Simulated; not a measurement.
C$_{3}$H$_{6}$OSi (SMILES COC#C[SiH3])

Input file:

```
crystal:
  periodic: [false, false, false]
  atoms:
    - { symbol: C, position_ang: [0.1938, -1.8949, 1.6773] }
    - { symbol: O, position_ang: [1.0465, -1.5211, 0.6208] }
    - { symbol: C, position_ang: [0.5807, -0.4588, -0.0715] }
    - { symbol: C, position_ang: [0.306, 0.5033, -0.6825] }
    - { symbol: Si, position_ang: [-0.3438, 1.9627, -1.6708] }
    - { symbol: H, position_ang: [0.0535, -1.0093, 2.3797] }
    - { symbol: H, position_ang: [0.5674, -2.7189, 2.2003] }
    - { symbol: H, position_ang: [-0.8004, -2.0953, 1.255] }
    - { symbol: H, position_ang: [-1.631, 2.4903, -1.0715] }
    - { symbol: H, position_ang: [0.6509, 3.0718, -1.5566] }
    - { symbol: H, position_ang: [-0.5584, 1.6133, -3.0593] }
basis:
  gaussian:
    orbitals: cc-pVDZ
hamiltonian:
  xc: lc_wpbe
output:
  orbitals: {}
```

Launched as:

```sh
python run_energy.py
```

Theory: SCF lc_wpbe, Gaussian basis.

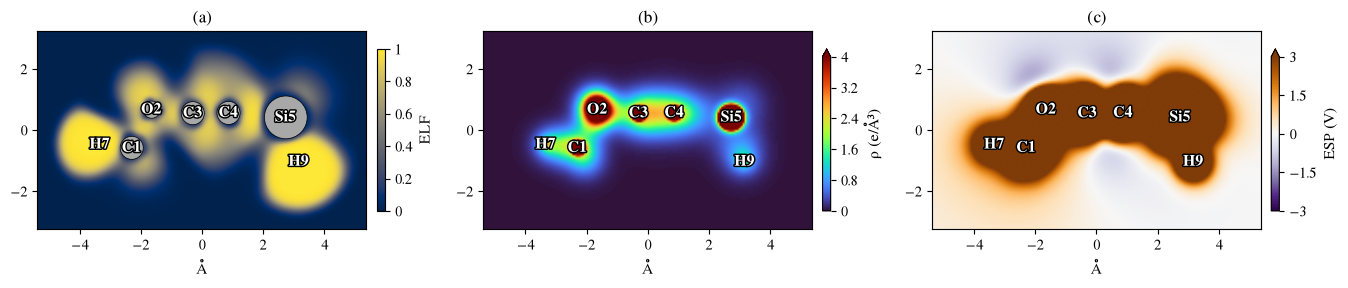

Figure 1. (a) electron localisation function; (b) total electron density; (c) electrostatic potential on the plane of atoms C1, O2 and C3. Grey discs cover the atomic cores in the ELF map.

> Describe what can be read from this map.

- The section cuts through C, O, Si and H sites.
- C–C (1.17 Å): the density is about 2.8 e/Å³ at the midpoint; the ELF peaks at about 0.80 between the atoms: a multiple bond.
- C–O (1.35 Å): ρ at the midpoint is about 2.3 e/Å³, with its minimum of 2 e/Å³ about 0.5 Å from C; the ELF peaks at about 0.90 between the atoms (a shared but strongly polarised pair).
- C–Si (1.88 Å): the density is about 0.86 e/Å³ at the midpoint; the ELF peaks at about 0.95 between the atoms; localised, covalent bonding.
- C–H (1.05 Å): ρ is about 2.2 e/Å³ halfway; the ELF climbs to about 1 towards the hydrogen, as it does in any bond to H: an ordinary covalent bond to hydrogen.
- C–O (1.41 Å): the density is about 2 e/Å³ at the midpoint, with its minimum of 1.7 e/Å³ about 0.5 Å from C; the ELF peaks at about 0.90 between the atoms; a shared but strongly polarised pair.
- The ELF also peaks beside O2, away from the bonds: lone-pair regions.
- In this plane, outside the dense part of the molecule, the potential is most negative (−1.2 V) near O2.

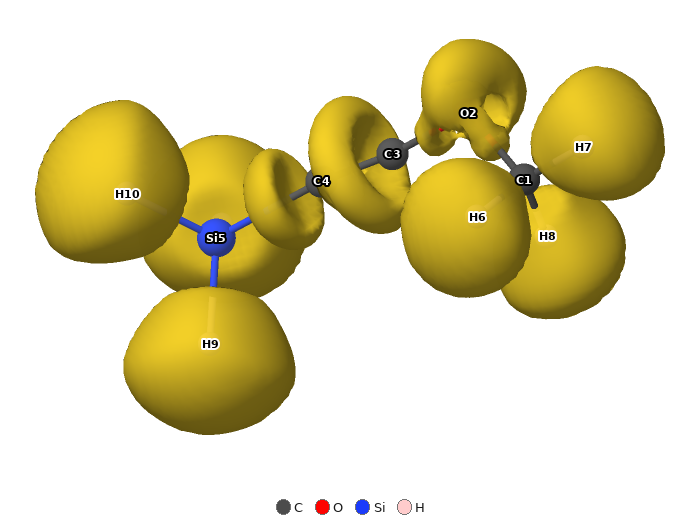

Figure 2. Isosurface of the electron localisation function at 0.8 (yellow), seen at a tilt. Only the valence region is drawn (cores and ρ < 0.01 e/Å³ removed).

> Describe the localisation domains.

The surface consists of one region between bonded C–C atoms (shared pairs), one region between bonded C–Si atoms (shared pairs), six regions around hydrogen nuclei and one region on O in which the atom's valence shell and bonds are merged.

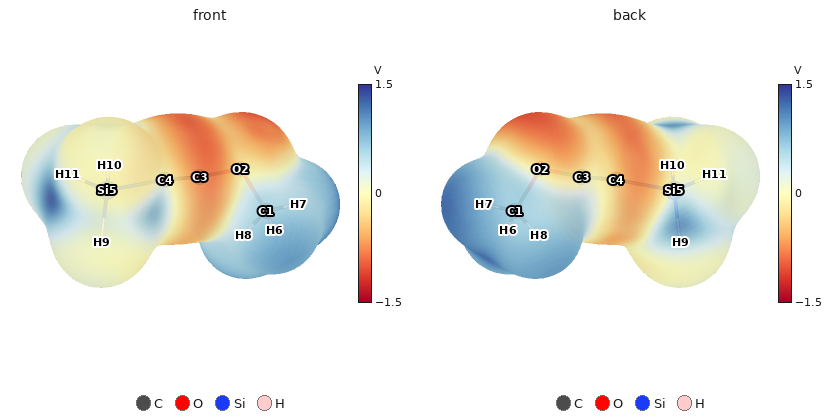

Figure 3. The electrostatic potential painted on the density surface at 0.002 e/bohr³, seen from the front and from behind; the colour scale runs from red (negative) to blue (positive).

> Where is the surface potential most negative and most positive?

The most negative region (about −1.0 V) lies over O2 and C4, the most positive (about +1.2 V) over C1, Si5 and H7.

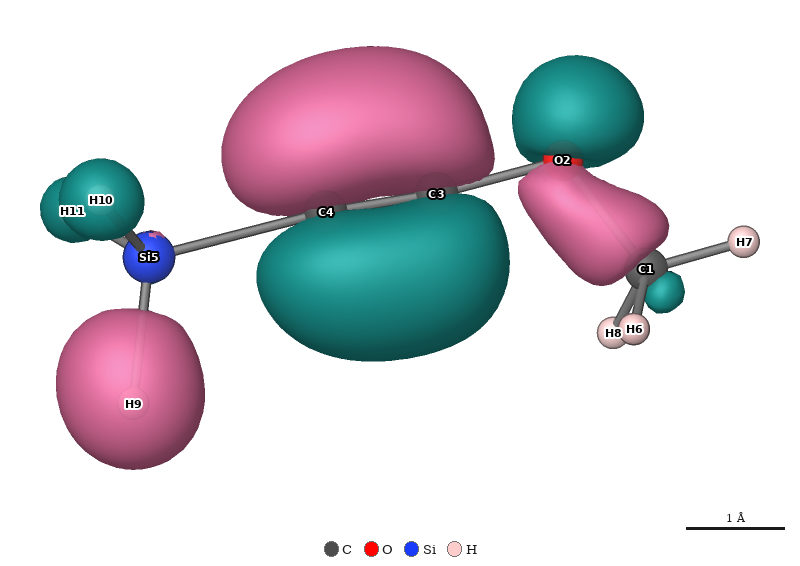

Figure 4. The HOMO−1 at ±0.1 Å⁻³ᐟ² (teal and pink are the two phases), seen across its widest extent.

> Describe this orbital and give its energy.

Its weight (Hirshfeld) is mainly on C4 (about 35 %), C3 (about 35 %) and O2 (about 10 %); π-bonding across C4–C3. Its energy is −10.65 eV.

Timing: the run behind this (11 atoms in its input) took 3.3 s of wall time on one thread of Arm Neoverse V2. The host was shared, so the time is rough. The program was a development build.
